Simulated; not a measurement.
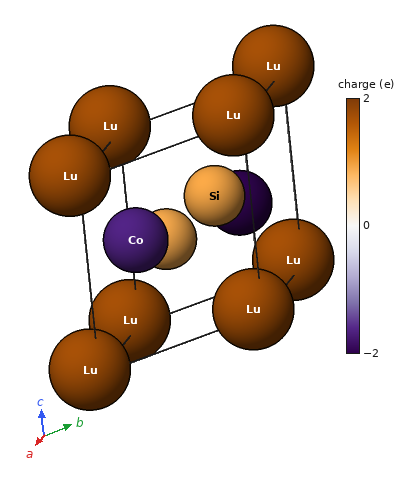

Spheres-only drawing of the structure, looking slightly off an axis. Atoms at the boundary of the simulation cell (the box) are drawn once for each face, edge or corner they touch. The atoms of this LuCo2Si2 cell are coloured by their Bader charge.

Level of theory: DFT, PAW plane waves, HSE06. Settings were 420 eV cutoff, a 3×3×3 k-point grid, Methfessel-Paxton smearing of 0.25 eV, no spin polarisation (a spin-restricted run, not always the ground state). The pressure of the cell is 33 GPa.

Q: Who donates electrons here and who accepts them?

A: Most positive: Lu; most negative: Co. Charges: about Lu +1.7 e; Co -1.9 to -1.6 e; Si +0.9 e.

Where the cell comes from: a generated cell, made by substituting some atoms of a known structure, with the atoms shaken. No relaxation was applied. The program was used for an electronic-structure calculation on it.

At this level of theory the cell isn't at rest (compressed, at 33 GPa and forces up to 8.1 eV/Å), so its distances can differ from those at equilibrium, the more so the softer the solid.

Run time: the run behind this (5 atoms in its input) needed 85 s of wall time on 2 threads (processor not recorded). The program was a development build.
